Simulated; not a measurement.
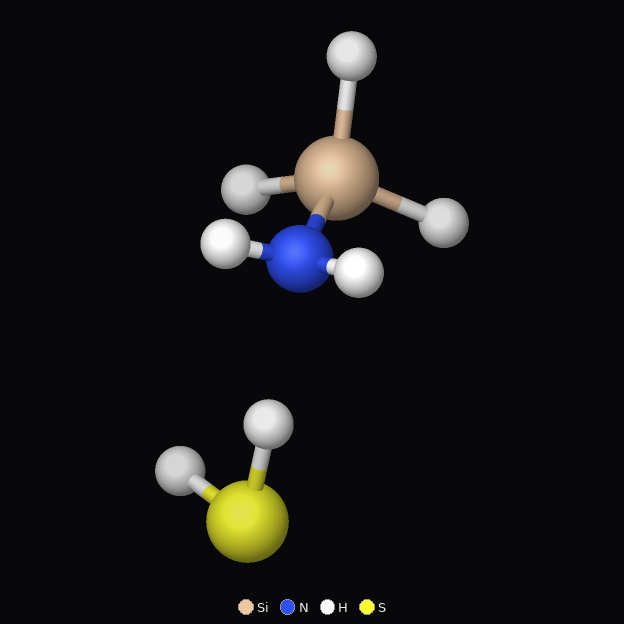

The computed structure is the end point of a PBE0-D4/def2-TZVP optimisation. Method: RKS PBE0-D4/def2-TZVP.

Question: Estimate the dipole moment.

Answer: 2.52 D.

Question: What is the dispersion correction?

Answer: −12.8 kJ/mol.

Timing: the PBE0-D4/def2-TZVP run behind this (10 atoms in its input) needed 59 s of wall time on 4 threads of Arm Neoverse V1. The host was shared, so the time is rough. The program was a development build.
